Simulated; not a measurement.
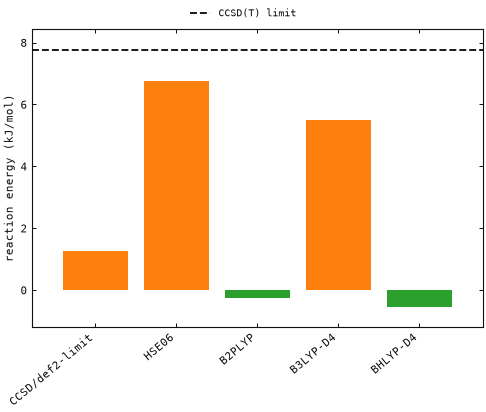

Electronic reaction energy of C₂H₇PSi (P[SiH]1CC1) + H₂ ([H][H]) → PH₃ (P) + C₂H₆Si (C1C[SiH2]1) (SMILES in brackets) at several levels (functionals in def2-TZVPP unless a basis is named), isolated molecules at PBE0-D4 triple-zeta geometries, minima by their frequencies, no zero-point or thermal terms. The line is frozen-core CCSD(T) at the basis limit (MP2 extrapolated from triple and quadruple zeta, plus CCSD(T) less MP2 in a smaller set). B2PLYP holds a correlation term that converges slowly with the basis, so part of the distance to the limit is basis error. No dispersion term is added to HSE06 and B2PLYP. The limit lies 4.5 kJ/mol from CCSD(T)/def2-TZVPP, so the line itself is uncertain by a part of that.

**What do zero-point energy and temperature add?**

Zero-point change 9.3 kJ/mol; at 298.15 K and 1 bar the CCSD(T) limit plus thermal terms gives an enthalpy of reaction of 13.0 and a free energy of 6.8 kJ/mol (harmonic PBE0-D4 modes, ideal gas).

**Give the values.**

```
          level  kJ/mol  less CCSD(T) limit
CCSD/def2-limit     1.3                −6.5
          HSE06     6.8                −1.0
         B2PLYP    −0.3                −8.0
       B3LYP-D4     5.5                −2.3
       BHLYP-D4    −0.5                −8.3
  CCSD(T) limit     7.8                 0.0
```
